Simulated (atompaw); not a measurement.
Pseudopotential generation, with input and output: Ac

System: actinium (Ac, Z = 89), core [Xe] 4f14 5d10, reference valence 6s2 6p6 6d1 7s2 7p0, valence charge 11.
Method: PAW (atompaw) potential, PBEsol, scalar-relativistic, made with atompaw 4.2.0.5.

**The input**
```
Ac 89
GGA-PBESOL scalarrelativistic loggrid 2001 logderivrange -5 5 251
7 7 6 4 0 0
7 1 0
6 2 1
0 0 0
c
c
c
c
c
v
v
c
c
c
c
v
v
c
c
c
v
c
3
3.00 2.80 2.30 2.90
n
n
y
0.65
n
y
0.45
n
custom polynom2 7 10 vanderbiltortho sinc
bessel
2.20
3.00
3.00
3.00
3.00
3.00
3.00
```

The lines that ask for output files, and the closing END, are left off the end of the input.

Hardware: 1 CPU thread, shared host.

Run as:
```bash
atompaw < Ac.input > Ac.log
```

**The program's output**
```
 Completed calculations for Ac (AE)

 Exchange-correlation type: GGA, Perdew-Burke-Ernzerhof modified (PBEsol)

 Radial integration grid is logarithmic
 r0 =   7.7773785E-05 h =   6.9218669E-03   n =      2001 rmax =   8.0000000E+01

 Scalar relativistic calculation

 AEatom converged in  51 iterations
   nz     =  89.00
   delta  =       4.146931921684E-14

 All Electron Orbital energies:
  n  l      occupancy      energy
  1  0      2.0000000E+00 -7.8709398E+03
  2  0      2.0000000E+00 -1.4530496E+03
  3  0      2.0000000E+00 -3.6232982E+02
  4  0      2.0000000E+00 -9.0000160E+01
  5  0      2.0000000E+00 -1.9312186E+01
  6  0      2.0000000E+00 -2.9875619E+00
  7  0      2.0000000E+00 -2.9211166E-01
  2  1      6.0000000E+00 -1.2197390E+03
  3  1      6.0000000E+00 -2.9702817E+02
  4  1      6.0000000E+00 -6.8651299E+01
  5  1      6.0000000E+00 -1.2866783E+01
  6  1      6.0000000E+00 -1.4802344E+00
  7  1      0.0000000E+00 -8.5585828E-02
  3  2      1.0000000E+01 -2.3760717E+02
  4  2      1.0000000E+01 -4.6232724E+01
  5  2      1.0000000E+01 -5.8872521E+00
  6  2      1.0000000E+00 -1.6684126E-01
  4  3      1.4000000E+01 -2.2107463E+01

 Total energy
   Total                    :   -51394.88885907258373

 ---
 Completed calculations for Ac (SC)

 Exchange-correlation type: GGA, Perdew-Burke-Ernzerhof modified (PBEsol)

 Radial integration grid is logarithmic
 r0 =   7.7773785E-05 h =   6.9218669E-03   n =      2001 rmax =   8.0000000E+01

 Scalar relativistic calculation

 SCatom converged in   4 iterations
   nz     =  89.00
   delta  =       1.598236903971E-14

 Valence Electron Orbital energies:
  n  l      occupancy      energy
   6  0      2.0000000E+00 -2.9875619E+00
   7  0      2.0000000E+00 -2.9211166E-01
   6  1      6.0000000E+00 -1.4802344E+00
   7  1      0.0000000E+00 -8.5585828E-02
   6  2      1.0000000E+00 -1.6684126E-01

 Total energy
   Total                    :   -51394.88885904281778
   Valence                  :     -924.63836621965288

 PAW parameters:
       lmax =            3
         rc =    3.0072825035512536
        irc =         1527
   rc_shape =    2.8061581065674051
    rc_vloc =    2.3117345405427305
    rc_core =    2.9049802833642144
   Vloc: truncated form - Vps(r)=A.sin(qr)/r for r<rc
   Projector type: improved polynomial pseudization + Vanderbilt ortho.
   Sinc^2 compensation charge shape zeroed at   2.8062E+00

 Number of basis functions     7
 No.   n  nodes  l      Energy         Cp coeff         Occ
  1    6    5    0   -0.2987562E+01  0.1171069E+02  0.2000000E+01
  2    7    6    0   -0.2921117E+00  0.2866435E+00  0.2000000E+01
  3    6    4    1   -0.1480234E+01  0.2316543E+01  0.6000000E+01
  4    7    5    1   -0.8558583E-01 -0.4296979E+02  0.0000000E+00
  5    6    3    2   -0.1668413E+00 -0.8300996E+01  0.1000000E+01
  6  999    4    2    0.6500000E+00  0.1209013E-01  0.0000000E+00
  7  999    1    3    0.4500000E+00 -0.7809969E+01  0.0000000E+00

 Eigenvalues of overlap operator (in the basis of projectors):
    1        2.41030929E-01
    2        2.63389580E-01
    3        2.37483751E+00
    4        8.42686518E+02
    5        6.28159281E+03
    6        1.80089221E+04
    7        1.98746577E+06

 Orbital leakage outside PAW augmentation regions
   orb  is_core?  %out_of_sphere
   1 0    T           0.00
   2 0    T           0.00
   3 0    T           0.00
   4 0    T           0.00
   5 0    T           0.00
   6 0    F           1.22
   7 0    F          83.75
   2 1    T           0.00
   3 1    T          -0.00
   4 1    T          -0.00
   5 1    T           0.00
   6 1    F           7.41
   7 1    F          95.85
   3 2    T           0.00
   4 2    T           0.00
   5 2    T           0.01
   6 2    F          57.63
   4 3    T           0.00

 Summary of PAW energies
   Total valence energy     :   -924.63839324522462
   Smooth energy            :      9.62638108088732
   One center               :   -934.26477432611193
   Smooth kinetic           :      7.46910293816376
   Vloc energy              :      1.03238535770113
   Smooth exch-corr         :     -5.28932127562846
   One-center xc            :   -871.50270154396890
```

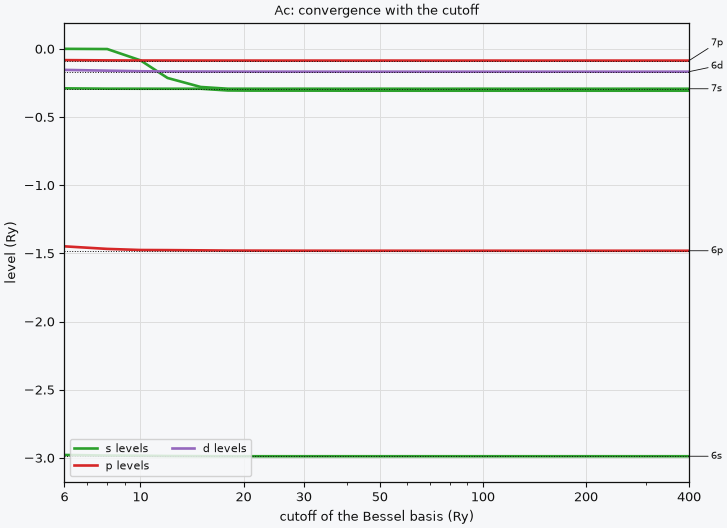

**Figure 1.** The pseudo-atom Hamiltonian at the reference potential is diagonalised in spherical Bessel functions (20 bohr box) up to the cutoff. Curves: the lowest levels of each channel that holds a bound state. Dotted lines: the all-electron valence levels.

- Ghost states: ghost state below the valence levels: s at -4.2 eV. A ghost is a state of the pseudo-atom that lies below a valence level of its channel, or is bound in a channel without one, and matches no all-electron valence level; bound levels above the valence ones can be real empty states. In Ry: s -0.31.
- All-electron valence levels: 6s: -2.99 Ry; 7s: -0.29 Ry; 6p: -1.48 Ry; 7p: -0.09 Ry; 6d: -0.17 Ry.

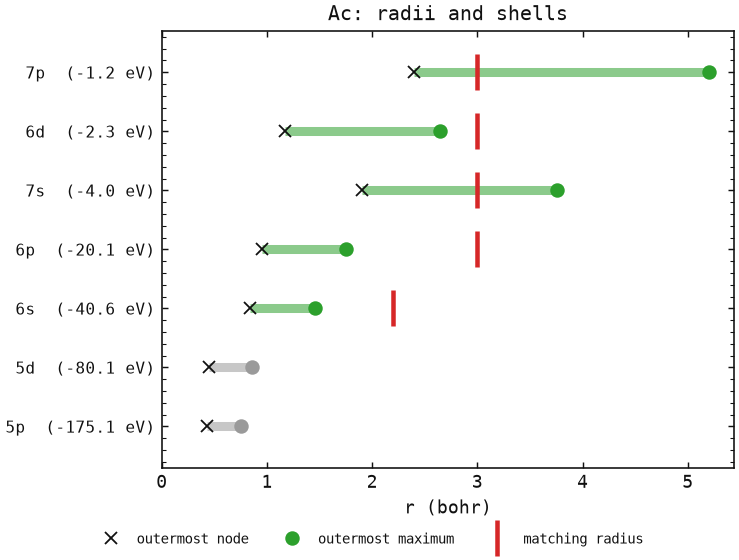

**Figure 2.** Outer shells of the all-electron reference atom: each bar runs from the outermost node (or the nucleus) to the outermost maximum of u(r); the tick is the radius chosen for the pseudo-wave. Shells without a tick have no pseudo-wave of their own. Levels, nodes and maxima are from ld1.x, scalar-relativistic.

- Radii against the shells: 6s: 2.20 bohr, outside the maximum; 6p: 3.00 bohr, outside the maximum; 7s: 3.00 bohr, between node and maximum; 6d: 3.00 bohr, outside the maximum; 7p: 3.00 bohr, between node and maximum.

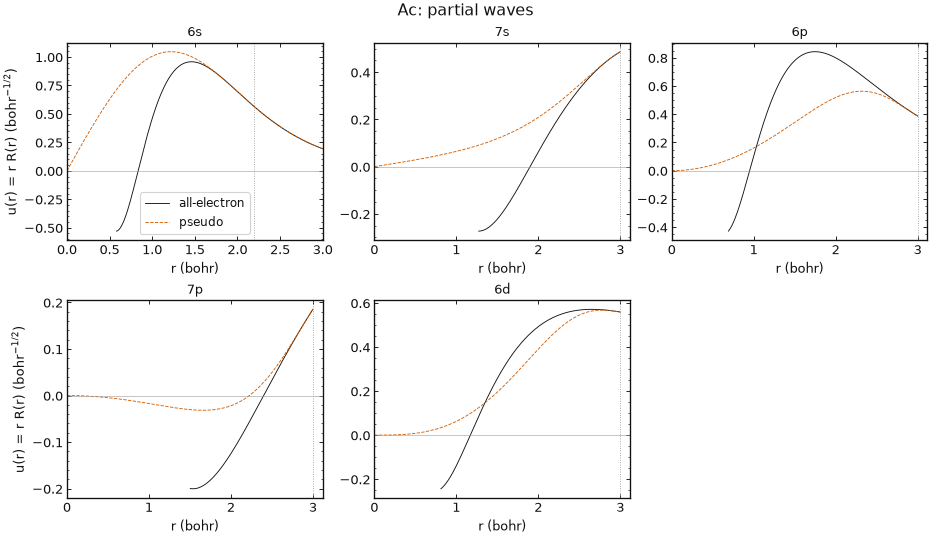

**Figure 3.** Partial waves u(r) = r R(r), all-electron (solid) and pseudo (dashed). Dotted lines mark the matching radii. The innermost oscillations of some all-electron curves aren't drawn. Pseudo-waves: 6s has no node; 7s has no node; 6p has no node; 7p has a node at about 2.2 bohr; 6d has no node. A node in 7p is allowed, since a lower shell of the same l is also in the valence. 7s has no node although a lower shell of the same l is in the valence; a PAW or ultrasoft set allows that, since orthogonality runs through the overlap operator.

**Results in brief**

- outcome: generated, with a ghost state
- cutoffs needed: 18 Ry and 40 Ry (the cutoffs, on a coarse ladder, from which the occupation-weighted sum of valence levels, in a spherical-Bessel basis at the reference potential, stays within 10 and 1 mRy of its value at 400 Ry); ghost states and empty shells don't enter this sum
- ghost test: ghost state below the valence levels: s at -4.2 eV (spherical-Bessel basis up to 400 Ry, 20 bohr box)
- lowest eigenvalue of the overlap operator S in a Bessel basis (separate test): 0.35 (s channel)
- overlap eigenvalues printed by atompaw (projector basis): 0.241, 0.263, 2.37, 843, 6.28e+03, 1.8e+04, 1.99e+06
- share of each valence orbital outside the PAW sphere: 6s 1 %, 7s 84 %, 6p 7 %, 7p 96 %, 6d 58 %
- range over which the phases arctan(r u′/u) at the test radius agree within 0.05 rad (a looser test near the poles than one of phase shifts): p: up to about 4.9 Ry; d: over the whole range computed; f: not judged, since its reference level lies on a steep step; s: not judged, the stored energies step over a narrow level
- valence energy, all-electron and PAW: −924.6384 and −924.6384 Ry
- wall time: 44 s

**Remarks**

The potential has a bound ghost state, so it can't be used as it stands. The largest overlap eigenvalue is huge, which shows projectors of very large norm; these can arise where the partial waves of a channel are much alike inside the sphere.
